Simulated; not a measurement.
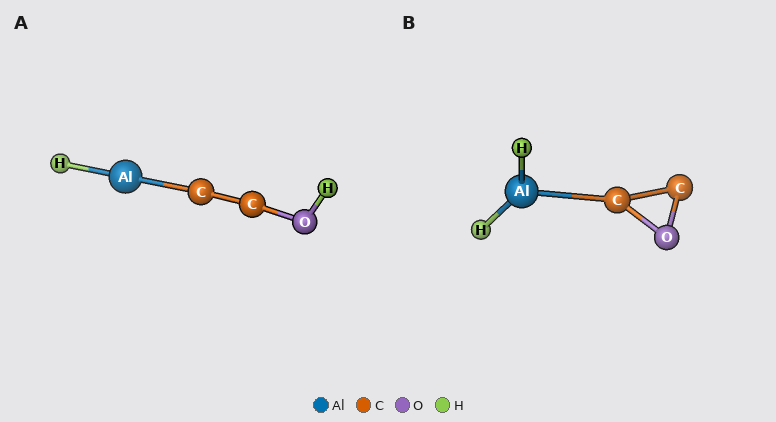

2 stationary structures of one formula. The species has charge +1 and is a spin singlet. Geometries: PBE0-D4/def2-TZVP. Electronic energies: RHF-CCSD(T) (frozen core)/def2-TZVPP, without zero-point energy. No frequency run is at hand to confirm each as a minimum.

Which is lowest in energy, and by how much?

Answer. A is lowest; B lies 3.916 eV above it (Cs).

Give E(B) − E(A) in eV at these levels too: ωB97M-V/def2-TZVPP; PBE0-D4/def2-TZVPP; PBE0-D4/def2-TZVP; r2SCAN-D4/def2-TZVPP; B3LYP-D4/def2-TZVPP; RHF-CCSD(T) (frozen core)/def2-TZVPP; PBE-D4/def2-TZVPP.

| level | E(B) − E(A) (eV) |
| --- | --- |
| ωB97M-V/def2-TZVPP | +3.960 |
| PBE0-D4/def2-TZVPP | +4.222 |
| PBE0-D4/def2-TZVP | +4.183 |
| r2SCAN-D4/def2-TZVPP | +4.259 |
| B3LYP-D4/def2-TZVPP | +4.205 |
| RHF-CCSD(T) (frozen core)/def2-TZVPP | +3.916 |
| PBE-D4/def2-TZVPP | +4.213 |

Timing: 14 timed runs behind this (inputs of 6 atoms) took 1.9 to 71 s of wall time each (median 3.8 s), on 2 threads of Arm Neoverse V1. The hosts were shared, and the program was a development build.
